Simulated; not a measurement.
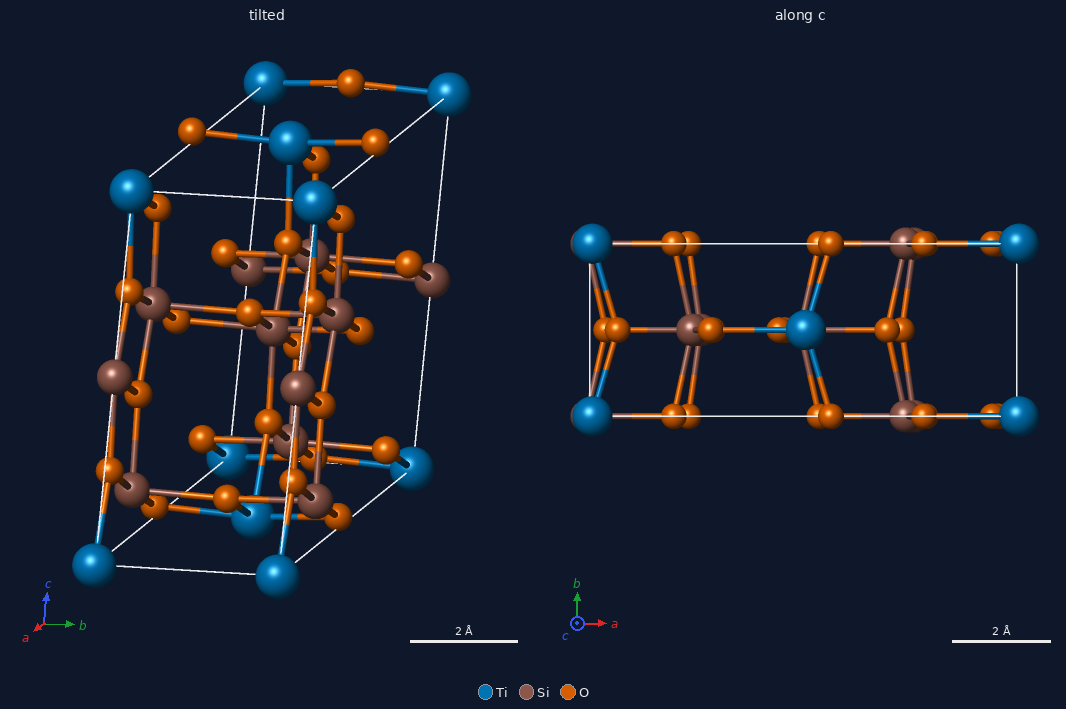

Ball-and-stick drawing of the structure, looking slightly off an axis and along the c axis. Thin lines show the conventional unit cell, with boundary atoms drawn in all their periodic places.

TiSi3O8, space group Cm (No. 8), a = 9.469 Å, b = 3.557 Å, c = 7.107 Å, α = 90.00°, β = 111.78°, γ = 90.00°. It goes back to a structure type filled with these elements by a generator (whether the compound takes this form wasn't checked). Earlier steps of the study may have refined or changed the cell and positions. It was the input of a calculation with the program.

This one geometry was computed with an electronic-structure code (DFT, plane waves, PAW) at four levels of theory: PBE, HSE06, r2SCAN and PBE0. It was relaxed beforehand with r2SCAN.

Q: Which level gives the highest pressure at this volume, and what does that say about its equilibrium volume?

A: Highest: PBE (7.5 GPa), which points to the largest equilibrium volume. Lowest, with the smallest volume: HSE06 (-1.8 GPa) and PBE0 (-1.9 GPa). Levels within 0.5 GPa of each other can't be told apart.

Q: How does the band gap change with the level of theory?

A: PBE: a gap of 2.90 eV, indirect; r2SCAN: a gap of 3.26 eV, indirect; HSE06: a gap of 4.54 eV, indirect; PBE0: a gap of 5.31 eV, indirect.

Q: Collect the results in a table.

A:
| level | cutoff (eV) | k-mesh of the run's cell | gap (eV) | pressure (GPa) |
| --- | --- | --- | --- | --- |
| PBE | 420 | 8×8×4 | 2.90 | 7.5 |
| HSE06 | 420 | 4×4×2 | 4.54 | -1.8 |
| r2SCAN | 500 | 8×8×4 | 3.26 | 0.0 |
| PBE0 | 420 | 4×4×2 | 5.31 | -1.9 |

Gaps are taken on the k-mesh, the band path or extra points of each run.

Wall time of the runs with 12 atoms in the input: PBE band structure, 6.6 s; r2SCAN single point, 16 s; PBE0 single point, 44 s; HSE06 single point, 51 s. They ran on one NVIDIA H100 GPU, with 2 threads of AMD EPYC 7R13 (Zen 3). The times give a sense of scale, and aren't a controlled comparison. The hosts were shared, so the times are rough. The program was a development build.
